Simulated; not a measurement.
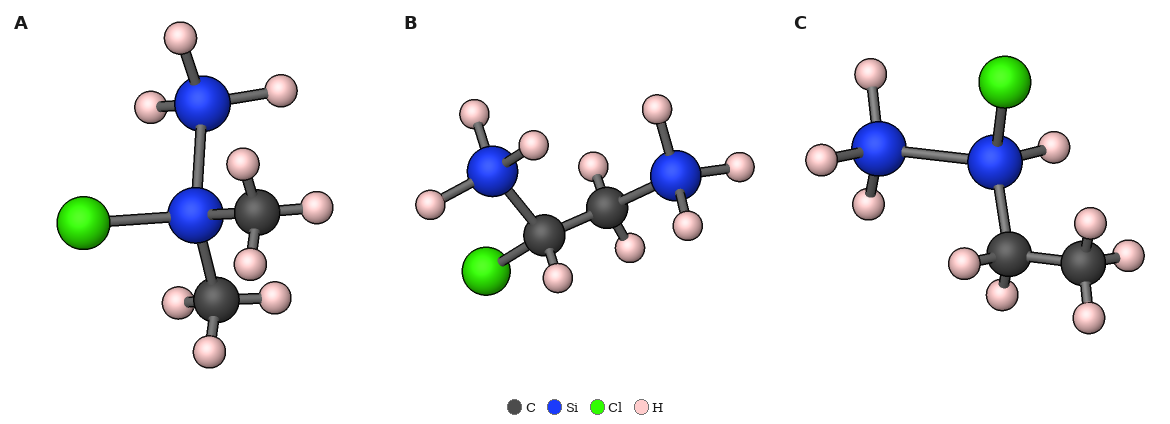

The picture comes from a calculation with the program.

```xyz
14
charge 0, multiplicity 1
C     0.0710    1.8172   -1.4309
C     0.4150    0.4291   -0.9003
Si   -0.5581   -0.0706    0.6173
Si    0.0553   -2.1711    1.4465
Cl   -0.2117    1.3108    2.1249
H    -0.9840    1.8876   -1.7065
H     0.2663    2.5864   -0.6806
H     0.6621    2.0596   -2.3173
H     1.4809    0.3593   -0.6585
H     0.2249   -0.3365   -1.6628
H    -2.0175   -0.0152    0.3283
H    -0.1852   -3.2194    0.4160
H    -0.7345   -2.4999    2.6619
H     1.5026   -2.1664    1.7907
```

Which panel shows the molecule in this file?

C. The file holds C2H9ClSi2, `CC[Si@@H]([SiH3])Cl`.

Time and hardware: of two of the runs behind this, the shorter needed 15 s of wall time and the longer 20 s, on 2 threads of AMD EPYC 7R13, plus one NVIDIA H100 GPU for one of the runs. Shared hosts and GPUs; development build.
